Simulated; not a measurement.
# The perfect armchair graphene nanoribbon (N = 16, H edges), part 2 of 3

What gap, if any, does the armchair graphene nanoribbon (N = 16, H edges) have, and how does it change under strain?

DFT PBE, plane waves, PAW; relaxation of a wire's period (the session's first sound run).

So far. Step 2 (The relaxed wire): The cell's length comes to 4.284 Å with spin left out.

## (3) The perfect wire

This step: DFT PBE, plane waves, PAW; bands of a perfect wire.

At the relaxed period the bands are computed along the axis; those that cross an energy going forward count the channels that a perfect wire would open there.

input.yaml

```yaml
crystal:
  lattice:
    - [27.3, 0.0, 0.0]
    - [0.0, 7.0, 0.0]
    - [0.0, 0.0, 4.2839806497]
  atoms:
    - { symbol: C, position: [0.162294003, 0.5, 0.006814287] }
    - { symbol: C, position: [0.251522473, 0.5, 0.999838846] }
    - { symbol: C, position: [0.341994516, 0.5, 0.999784843] }
    - { symbol: C, position: [0.432283247, 0.5, 0.000403487] }
    - { symbol: C, position: [0.522547325, 0.5, 0.999967026] }
    - { symbol: C, position: [0.612925213, 0.5, 1.2937e-05] }
    - { symbol: C, position: [0.703129706, 0.5, 0.00071121] }
    - { symbol: C, position: [0.793549644, 0.5, 0.99894315] }
    - { symbol: C, position: [0.162294003, 0.5, 0.326519046] }
    - { symbol: C, position: [0.251522473, 0.5, 0.333494487] }
    - { symbol: C, position: [0.341994516, 0.5, 0.333548491] }
    - { symbol: C, position: [0.432283247, 0.5, 0.332929847] }
    - { symbol: C, position: [0.522547325, 0.5, 0.333366307] }
    - { symbol: C, position: [0.612925213, 0.5, 0.333320396] }
    - { symbol: C, position: [0.703129706, 0.5, 0.332622124] }
    - { symbol: C, position: [0.793549644, 0.5, 0.334390183] }
    - { symbol: H, position: [0.872788035, 0.5, 0.386625656] }
    - { symbol: H, position: [0.127211965, 0.5, 0.446707677] }
    - { symbol: C, position: [0.206450356, 0.5, 0.49894315] }
    - { symbol: C, position: [0.296870294, 0.5, 0.50071121] }
    - { symbol: C, position: [0.387074787, 0.5, 0.500012937] }
    - { symbol: C, position: [0.477452675, 0.5, 0.499967026] }
    - { symbol: C, position: [0.567716753, 0.5, 0.500403487] }
    - { symbol: C, position: [0.658005484, 0.5, 0.499784843] }
    - { symbol: C, position: [0.748477527, 0.5, 0.499838846] }
    - { symbol: C, position: [0.837705997, 0.5, 0.506814287] }
    - { symbol: C, position: [0.206450356, 0.5, 0.834390183] }
    - { symbol: C, position: [0.296870294, 0.5, 0.832622124] }
    - { symbol: C, position: [0.387074787, 0.5, 0.833320396] }
    - { symbol: C, position: [0.477452675, 0.5, 0.833366307] }
    - { symbol: C, position: [0.567716753, 0.5, 0.832929847] }
    - { symbol: C, position: [0.658005484, 0.5, 0.833548491] }
    - { symbol: C, position: [0.748477527, 0.5, 0.833494487] }
    - { symbol: C, position: [0.837705997, 0.5, 0.826519046] }
    - { symbol: H, position: [0.127211965, 0.5, 0.886625656] }
    - { symbol: H, position: [0.872788035, 0.5, 0.946707677] }
kpoints:
  mp_grid: { grid: [1, 1, 19] }
  band_path: { path: ["Γ", Z], npoints: 90 }
scf:
  occupations: { method: fermi_dirac, width: 0.05 }
hamiltonian:
  xc: pbe
output:
  dos: { e_range: [-5, 4] }
  write_potential: true
  write_density: true
  volumetric_format: npy
```

Started as:

```sh
> dft run input.yaml --threads 4 --pin off --max-ram 16384MiB --backend cpu --events-out ev --progress --plain --runs-dir out
```

Numbers of over 12 decimals in the logs are rounded to 6 here.

Output:

```text
[...]
Crystal: 36 atoms, lattice volume = 818.669 Å³
Basis set: ecut = 420 eV, 16019 PW (Γ)
Bands: 102, of which v1, the nominal top of the filled ones, is band 66 counted from 1 (65 counted from 0)
Symmetry: 8 space group operations
[...]
k-points: 10 of 19
[...]
SCF iter   1: F=—  HF=-8093.371099 eV  |F-HF|=—  |Δ(HF+E_count)|=         —  Δρ=2.65e-3  dr2=1.59e-1  ethr=1.77e-3  ⟨swp⟩=9.9  Hψ=5917  notcnv=0  defer=201
[...]
SCF iter   9: F=-8093.339433 eV  HF=-8093.339433 eV  |F-HF|=1.65e-7  |Δ(HF+E_count)|=   6.61e-7  Δρ=2.33e-6  dr2=3.42e-8  ethr=7.58e-11  ⟨swp⟩=26.2  Hψ=7613  notcnv=0
SCF 1 converged in 9 iterations: F = -8093.339433 eV  dr2 = 3.42e-8
[...]
NSCF: frozen V_eff on 91 k-points
WARN: The output density's exchange-correlation potential varies sharply where the density is thin. Do not read a vacuum level from v_tot or v_xc, or from such a field of the output density. On a cell that repeats whose density bears no net charge and no dipole along the vacuum's axis use v_es (v_loc + v_h of the components); under efield.dipole_correction with no amplitude use v_es + v_field, which holds any externa [...]
SCF converged after 9 iterations
Free energy (F): -8093.339433 eV
[...]
Internal energy: -8093.339344 eV  (E = F + TS)
E sigma→0 (E₀):  -8093.339389 eV
Entropy (-TS):   -0.000089 eV (-0.002 meV/atom)
Fermi energy:    -0.084674 eV
[...]
--- Band table (eV; the first three rows and the last of 10) ---
  k-point 0: bands = [... 62 lower, -1.3677, -1.2286, -0.5661, -0.4375, 0.2704, 0.3793, 0.9578, 1.2131, ... 32 higher]
  k-point 1: bands = [... 62 lower, -1.3905, -1.3657, -0.7744, -0.6033, 0.4264, 0.5871, 1.1032, 1.2182, ... 32 higher]
  k-point 2: bands = [... 62 lower, -1.6995, -1.4602, -1.1774, -0.9289, 0.7235, 0.9894, 1.2367, 1.4620, ... 32 higher]
  k-point 9: bands = [... 62 lower, -3.0943, -2.8703, -2.5788, -2.4862, 1.7044, 1.8105, 2.2210, 2.4850, ... 32 higher]
```

It took 2.1 min on 4 threads of Arm Neoverse V1, shared host; peak memory 4.2 GiB.

Numbers from this step:

| Item | Value |
| --- | --- |
| band gap | 0.7079 eV |

Electronic bands along the path, in eV, zero at the Fermi level; v1 is the highest filled band, c1 the lowest empty one:

```tsv
point	v4	v3	v2	v1	c1	c2	c3	c4
Γ	-1.28	-1.14	-0.48	-0.35	0.36	0.46	1.04	1.30
Z	-2.90	-2.90	-2.45	-2.45	1.84	1.84	2.43	2.43
```

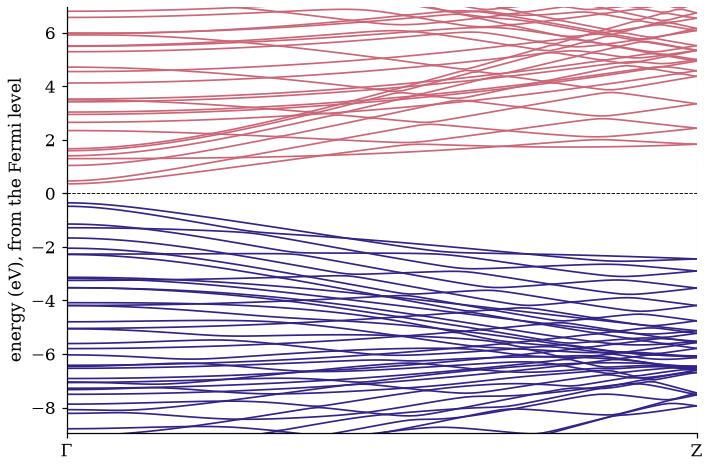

Electronic bands along the path; lines of filled and empty bands in two colours.

The gap is 0.708 eV, with spin left out.

On this path the gap is direct, 0.71 eV, with the valence top at Γ and the conduction bottom at Γ.

## (4) Strain along the wire, period over the relaxed period 0.96, k-mesh 1×1×15

This step: DFT PBE, plane waves, PAW; relaxation at a fixed period.

The period is set to 0.96 times the relaxed one and the atoms relax within it: strain changes bond lengths and angles, which shifts the bands against each other. Against the first PBE run of this kind, the mesh along the wire has 15 points against 19.

The cell differs from the one that the last finished run ended in (c 4.284 → 4.113 Å).

input.yaml: that of step 3 with these lines changed.

```diff
@@ -4,3 +4,3 @@
     - [0.0, 7.0, 0.0]
-    - [0.0, 0.0, 4.2839806497]
+    - [0.0, 0.0, 4.1126214237]
   atoms:
@@ -43,3 +43,3 @@
 kpoints:
-  mp_grid: { grid: [1, 1, 19] }
+  mp_grid: { grid: [1, 1, 15] }
   band_path: { path: ["Γ", Z], npoints: 90 }
@@ -49,6 +49,6 @@
   xc: pbe
+relax:
+  max_steps: 40
+  f_tol: 0.02
 output:
-  dos: { e_range: [-5, 4] }
-  write_potential: true
-  write_density: true
-  volumetric_format: npy
+  stress: true
```

Output:

```text
Warning: output.stress: scf.convergence.dr2_threshold = 1e-7 eV (the SCF's general default) is looser than the 3.6e-9 eV advised for a printed stress (1e-10 eV for each atom of the cell: 36). What an SCF threshold leaves in a stress goes as its square root, and in the free energy as the threshold itself, and one threshold admits the most on a small cell: [figures from the program's tests cut] Every solve of this run  [...]
[...]
Crystal: 36 atoms, lattice volume = 785.922 Å³
Basis set: ecut = 420 eV, 15357 PW (Γ), exchange–correlation on 384×96×60 points (8 copies of the dense FFT grid, shifted against one another)
Bands: 102, of which v1, the nominal top of the filled ones, is band 66 counted from 1 (65 counted from 0)
Symmetry: 8 space group operations
[...]
k-points: 8 of 15
[...]
SCF iter   1: F=—  HF=-8091.679557 eV  |F-HF|=—  |Δ(HF+E_count)|=         —  Δρ=2.45e-3  dr2=1.27e-1  ethr=1.77e-3  ⟨swp⟩=11.0  Hψ=5044  notcnv=0  defer=153
[...]
SCF iter   7: F=-8091.659562 eV  HF=-8091.659562 eV  |F-HF|=6.73e-7  |Δ(HF+E_count)|=   7.16e-5  Δρ=1.90e-5  dr2=2.40e-6  ethr=7.58e-9  ⟨swp⟩=4.1  Hψ=2422  notcnv=0
SCF 1 converged in 7 iterations: F = -8091.659562 eV  dr2 = 2.40e-6
[...]
relax step   1: F+E_penalty+E_count = -8091.65956237 eV  Δ(F+E_penalty+E_count) = +0.000e0 eV  max|allowed force component| = 1.751e0 eV/Å  Δτ_max = 0.0000 Å  (7 SCF iters, dr2 threshold 1.00e-5 eV, accepted)
[...]
SCF iter   7: F=-8091.840904 eV  HF=-8091.840905 eV  |F-HF|=5.03e-7  |Δ(HF+E_count)|=   6.35e-6  Δρ=1.31e-5  dr2=1.17e-6  ethr=4.14e-8  ⟨swp⟩=4.0  Hψ=2091  notcnv=0
SCF 2 converged in 7 iterations: F = -8091.840904 eV  dr2 = 1.17e-6
[...]
relax step   2: F+E_penalty+E_count = -8091.84090430 eV  Δ(F+E_penalty+E_count) = -1.813e-1 eV  max|allowed force component| = 4.406e-1 eV/Å  Δτ_max = 0.0620 Å  (7 SCF iters, dr2 threshold 1.00e-4 eV, accepted)
SCF iter   1: F=—  HF=-8091.880595 eV  |F-HF|=—  |Δ(HF+E_count)|=         —  Δρ=3.60e-3  dr2=4.62e-2  ethr=3.84e-4  ⟨swp⟩=3.5  Hψ=1744  notcnv=0  defer=233
[...]
SCF iter   6: F=-8091.868750 eV  HF=-8091.868752 eV  |F-HF|=2.06e-6  |Δ(HF+E_count)|=   2.19e-6  Δρ=1.75e-5  dr2=3.47e-6  ethr=9.19e-9  ⟨swp⟩=4.2  Hψ=2275  notcnv=0
SCF 3 converged in 6 iterations: F = -8091.868750 eV  dr2 = 3.47e-6
[...]
relax step   3: F+E_penalty+E_count = -8091.86874991 eV  Δ(F+E_penalty+E_count) = -2.785e-2 eV  max|allowed force component| = 6.627e-2 eV/Å  Δτ_max = 0.0277 Å  (6 SCF iters, dr2 threshold 1.21e-5 eV, accepted)
SCF iter   1: F=—  HF=-8091.868572 eV  |F-HF|=—  |Δ(HF+E_count)|=         —  Δρ=3.92e-4  dr2=5.76e-4  ethr=4.20e-6  ⟨swp⟩=2.2  Hψ=1501  notcnv=0  defer=235
[...]
SCF iter   6: F=-8091.869089 eV  HF=-8091.869089 eV  |F-HF|=2.55e-8  |Δ(HF+E_count)|=   3.36e-9  Δρ=1.99e-6  dr2=4.06e-8  ethr=7.58e-11  ⟨swp⟩=4.0  Hψ=2322  notcnv=0
SCF 4 converged in 6 iterations: F = -8091.869089 eV  dr2 = 4.06e-8
relax step   4: F+E_penalty+E_count = -8091.86908927 eV  Δ(F+E_penalty+E_count) = -3.394e-4 eV  max|allowed force component| = 8.957e-3 eV/Å  Δτ_max = 0.0035 Å  (6 SCF iters, accepted)
[...]
the search or the solves at the SCF's close may have found levels that the self-consistency loop had missed (the run counts none). By its estimate they hold under 1e-12 electrons; where the run keeps them, the occupations were computed again with them
the band table was solved once a step of the walk had ended and its energy, with any forces and stress, was formed, with the checks that follow a solve (6277 applications of the Hamiltonian). They found nothing against the state; the energy, forces and stress were not computed again (output.eigenvalues in the input reference)
[...]
SCF converged after 6 iterations
Free energy (F): -8091.869089 eV
[...]
Internal energy: -8091.868678 eV  (E = F + TS)
E sigma→0 (E₀):  -8091.868884 eV
Entropy (-TS):   -0.000411 eV (-0.011 meV/atom)
Fermi energy:    0.207419 eV
[...]
--- Forces (eV/Å), atoms counted from 1 ---
  atom   1  C     -0.00895697     0.00000000     0.00696719
  atom   2  C     -0.00002384     0.00000000     0.00354215
  atom   3  C     -0.00037955     0.00000000     0.00060625
  atom   4  C      0.00023506     0.00000000     0.00020184
  atom   5  C     -0.00021517     0.00000000    -0.00086525
  atom   6  C      0.00123411     0.00000000    -0.00094963
  atom   7  C     -0.00125197     0.00000000    -0.00504320
  atom   8  C      0.00159756     0.00000000    -0.00864013
  atom   9  C     -0.00895697    -0.00000000    -0.00696719
  atom  10  C     -0.00002384     0.00000000    -0.00354215
  atom  11  C     -0.00037955     0.00000000    -0.00060625
  atom  12  C      0.00023506     0.00000000    -0.00020184
  atom  13  C     -0.00021517     0.00000000     0.00086525
  atom  14  C      0.00123411     0.00000000     0.00094963
  atom  15  C     -0.00125197     0.00000000     0.00504320
  atom  16  C      0.00159756     0.00000000     0.00864013
  atom  17  H     -0.00859594     0.00000000     0.00546298
  atom  18  H      0.00859594     0.00000000    -0.00546298
  atom  19  C     -0.00159756     0.00000000    -0.00864013
  atom  20  C      0.00125197     0.00000000    -0.00504320
  atom  21  C     -0.00123411    -0.00000000    -0.00094963
  atom  22  C      0.00021517     0.00000000    -0.00086525
  atom  23  C     -0.00023506     0.00000000     0.00020184
  atom  24  C      0.00037955     0.00000000     0.00060625
  atom  25  C      0.00002384     0.00000000     0.00354215
  atom  26  C      0.00895697    -0.00000000     0.00696719
  atom  27  C     -0.00159756     0.00000000     0.00864013
  atom  28  C      0.00125197     0.00000000     0.00504320
  atom  29  C     -0.00123411    -0.00000000     0.00094963
  atom  30  C      0.00021517    -0.00000000     0.00086525
  atom  31  C     -0.00023506     0.00000000    -0.00020184
  atom  32  C      0.00037955     0.00000000    -0.00060625
  atom  33  C      0.00002384     0.00000000    -0.00354215
  atom  34  C      0.00895697     0.00000000    -0.00696719
  atom  35  H      0.00859594     0.00000000     0.00546298
  atom  36  H     -0.00859594     0.00000000    -0.00546298
  max |Σ_I F_I| component: 6.94e-18 eV/Å
--- Stress (GPa, compression-positive) ---
        0.006593       0.000000       0.000000
        0.000000       0.130619       0.000000
        0.000000       0.000000      14.831076
  P = ⅓ Tr σ = 4.9894 GPa (49.894 kbar)
--- Band table (eV; the first three rows and the last of 8) ---
  k-point 0: bands = [... 62 lower, -1.2347, -0.7183, -0.4173, -0.0587, 0.4737, 0.7721, 1.1445, 1.5931, ... 32 higher]
  k-point 1: bands = [... 62 lower, -1.4194, -0.9839, -0.5893, -0.4859, 0.8899, 0.9173, 1.4161, 1.6914, ... 32 higher]
  k-point 2: bands = [... 62 lower, -1.5427, -1.5058, -1.1005, -0.9729, 1.2273, 1.4752, 1.6684, 1.9928, ... 32 higher]
  k-point 7: bands = [... 62 lower, -3.0953, -2.7875, -2.5787, -2.4527, 1.8988, 2.0415, 2.3802, 2.7352, ... 32 higher]
--- Relaxed structure (4 steps of the walk, 4 accepted, 0 SCFs on fresh bases) ---
  F+E_penalty+E_count = -8091.86908927 eV   max|allowed force component| = 8.957e-3 eV/Å
  atoms:
    - { symbol: C, position: [0.159287, 0.5, 0.00288735] }
    - { symbol: C, position: [0.249570, 0.5, 0.998132] }
    - { symbol: C, position: [0.340771, 0.5, 0.998252] }
    - { symbol: C, position: [0.431748, 0.5, -0.00125755] }
    - { symbol: C, position: [0.522717, 0.5, 0.998363] }
    - { symbol: C, position: [0.613815, 0.5, -0.00165148] }
    - { symbol: C, position: [0.704740, 0.5, -0.000974024] }
    - { symbol: C, position: [0.795802, 0.5, 0.997214] }
    - { symbol: C, position: [0.159287, 0.5, 0.330446] }
    - { symbol: C, position: [0.249570, 0.5, 0.335202] }
    - { symbol: C, position: [0.340771, 0.5, 0.335082] }
    - { symbol: C, position: [0.431748, 0.5, 0.334591] }
    - { symbol: C, position: [0.522717, 0.5, 0.334971] }
    - { symbol: C, position: [0.613815, 0.5, 0.334985] }
    - { symbol: C, position: [0.704740, 0.5, 0.334307] }
    - { symbol: C, position: [0.795802, 0.5, 0.336120] }
    - { symbol: H, position: [0.875388, 0.5, 0.374922] }
    - { symbol: H, position: [0.124612, 0.5, 0.458411] }
    - { symbol: C, position: [0.204198, 0.5, 0.497214] }
    - { symbol: C, position: [0.295260, 0.5, 0.499026] }
    - { symbol: C, position: [0.386185, 0.5, 0.498349] }
    - { symbol: C, position: [0.477283, 0.5, 0.498363] }
    - { symbol: C, position: [0.568252, 0.5, 0.498742] }
    - { symbol: C, position: [0.659229, 0.5, 0.498252] }
    - { symbol: C, position: [0.750430, 0.5, 0.498132] }
    - { symbol: C, position: [0.840713, 0.5, 0.502887] }
    - { symbol: C, position: [0.204198, 0.5, 0.836120] }
    - { symbol: C, position: [0.295260, 0.5, 0.834307] }
    - { symbol: C, position: [0.386185, 0.5, 0.834985] }
    - { symbol: C, position: [0.477283, 0.5, 0.834971] }
    - { symbol: C, position: [0.568252, 0.5, 0.834591] }
    - { symbol: C, position: [0.659229, 0.5, 0.835082] }
    - { symbol: C, position: [0.750430, 0.5, 0.835202] }
    - { symbol: C, position: [0.840713, 0.5, 0.830446] }
    - { symbol: H, position: [0.124612, 0.5, 0.874922] }
    - { symbol: H, position: [0.875388, 0.5, 0.958411] }
```

It took 2.2 min on 4 threads; peak memory 4.1 GiB.

Relaxation path:

```tsv
step	energy less that of the first step (eV)	largest force component (eV/Å)
1	0.0000	1.7508
2	-0.1813	0.4406
3	-0.2092	0.0663
4	-0.2095	0.0090
```

Forces are held to the 8 operations that the run works with; a distortion that breaks them can't arise in this run.

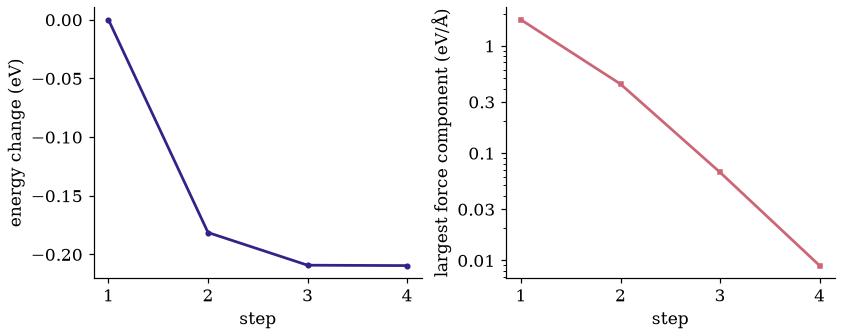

Energy and largest force along the relaxation.

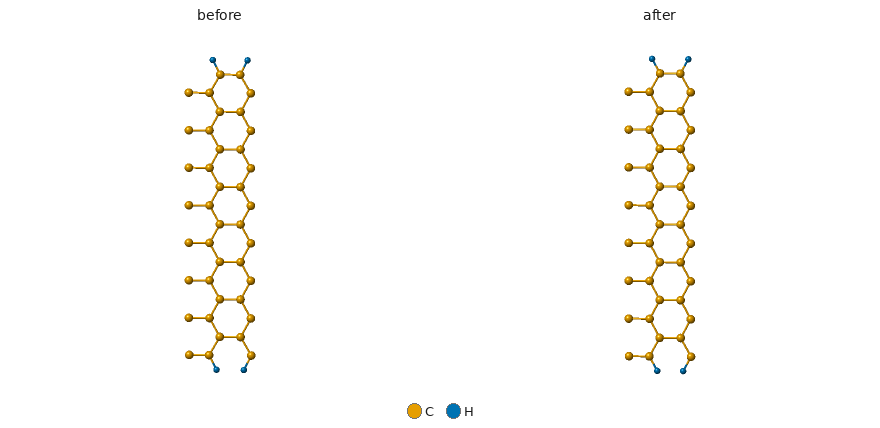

Before and after, at one scale.

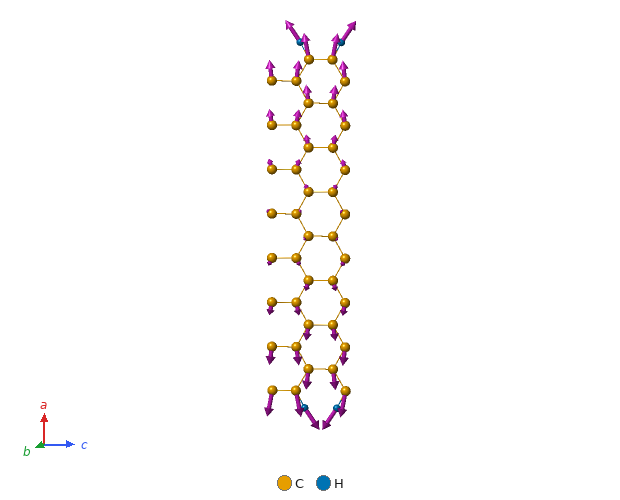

Displacements in the relaxation, exaggerated; the longest in the cell stands for 0.09 Å. Some periodic images of atoms are drawn too.

The atoms that moved most (Å):

```tsv
atom	dx	dy	dz	length
H18	-0.071	0.000	0.048	0.086
H36	0.071	0.000	0.048	0.086
H35	-0.071	0.000	-0.048	0.086
H17	0.071	0.000	-0.048	0.086
C9	-0.082	0.000	0.016	0.084
C34	0.082	0.000	0.016	0.084
C1	-0.082	0.000	-0.016	0.084
C26	0.082	0.000	-0.016	0.084
```

Final coordinates:

```cif
data_structure
_symmetry_space_group_name_H-M 'P 1'
_symmetry_Int_Tables_number 1
_cell_length_a 27.3000
_cell_length_b 7.0000
_cell_length_c 4.1126
_cell_angle_alpha 90.000
_cell_angle_beta 90.000
_cell_angle_gamma 90.000
_cell_volume 785.92
loop_
_atom_site_label
_atom_site_type_symbol
_atom_site_fract_x
_atom_site_fract_y
_atom_site_fract_z
_atom_site_occupancy
C1 C 0.15929 0.50000 0.00289 1
C2 C 0.24957 0.50000 0.99813 1
C3 C 0.34077 0.50000 0.99825 1
C4 C 0.43175 0.50000 0.99874 1
C5 C 0.52272 0.50000 0.99836 1
C6 C 0.61381 0.50000 0.99835 1
C7 C 0.70474 0.50000 0.99903 1
C8 C 0.79580 0.50000 0.99721 1
C9 C 0.15929 0.50000 0.33045 1
C10 C 0.24957 0.50000 0.33520 1
C11 C 0.34077 0.50000 0.33508 1
C12 C 0.43175 0.50000 0.33459 1
C13 C 0.52272 0.50000 0.33497 1
C14 C 0.61381 0.50000 0.33498 1
C15 C 0.70474 0.50000 0.33431 1
C16 C 0.79580 0.50000 0.33612 1
H17 H 0.87539 0.50000 0.37492 1
H18 H 0.12461 0.50000 0.45841 1
C19 C 0.20420 0.50000 0.49721 1
C20 C 0.29526 0.50000 0.49903 1
C21 C 0.38619 0.50000 0.49835 1
C22 C 0.47728 0.50000 0.49836 1
C23 C 0.56825 0.50000 0.49874 1
C24 C 0.65923 0.50000 0.49825 1
C25 C 0.75043 0.50000 0.49813 1
C26 C 0.84071 0.50000 0.50289 1
C27 C 0.20420 0.50000 0.83612 1
C28 C 0.29526 0.50000 0.83431 1
C29 C 0.38619 0.50000 0.83498 1
C30 C 0.47728 0.50000 0.83497 1
C31 C 0.56825 0.50000 0.83459 1
C32 C 0.65923 0.50000 0.83508 1
C33 C 0.75043 0.50000 0.83520 1
C34 C 0.84071 0.50000 0.83045 1
H35 H 0.12461 0.50000 0.87492 1
H36 H 0.87539 0.50000 0.95841 1
```

This step gave:

* energy at zero smearing: -8091.8689 eV
* band gap: 0.5324 eV

Electronic bands along the path, in eV, zero at the Fermi level; v1 is the highest filled band, c1 the lowest empty one:

```tsv
point	v4	v3	v2	v1	c1	c2	c3	c4
Γ	-1.44	-0.93	-0.62	-0.27	0.27	0.56	0.94	1.39
Z	-3.15	-3.15	-2.72	-2.72	1.75	1.75	2.34	2.34
```

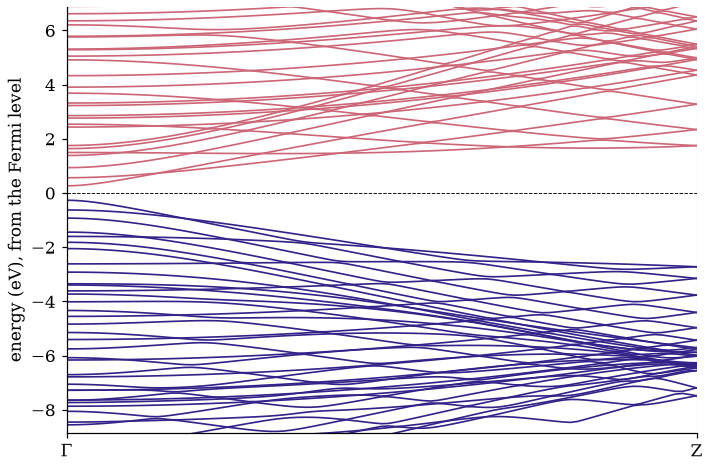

Electronic bands along the path; lines of filled and empty bands in two colours.

The gap is 0.532 eV, against 0.708 eV under PBE at the relaxed period.

(Continued in part 3 of 3.)

[Logs are printed without paths, hosts, clocks, repeated set-up lines and the standing remarks that a program may print on its own settings, such as how far it seeks lower states.]

[Hosts, paths, dates, database ids (printed as entryN), source tags and the programs' standing remarks are cut or masked in the printed files.]
